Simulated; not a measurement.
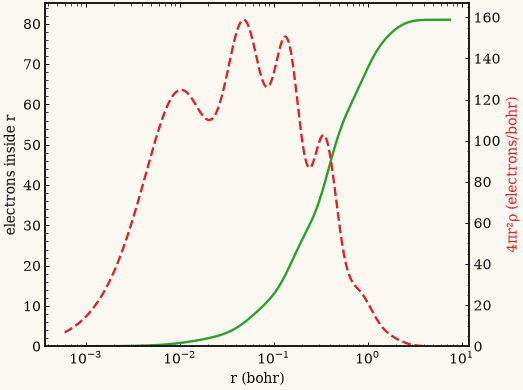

Po³⁺ (Z = 84, 81 electrons); electrons: [Xe] 4f14 5d9 6s2 6p2 (5d3/2: 4, 5d5/2: 5, 6p1/2: 2). Theory: Dirac Kohn-Sham, PBE, spin-unpolarised, spherical densities, finite nucleus (computed with the in-house radial solver).

The plot shows the number of electrons inside radius r (solid) and the radial density 4πr²ρ (dashed).

> Read the plot.

The count levels off at 81 electrons. Half of them lie within 0.349 bohr, 90 % within 1.22 bohr and 99 % within 2.58 bohr. The radial density has minima at 0.0205, 0.0851 and 0.241 bohr, where the count stands at 2.0, 11.0 and 30.1; these part the shells that the density resolves.

The run behind this needed 0.24 s on one thread (processor not recorded).
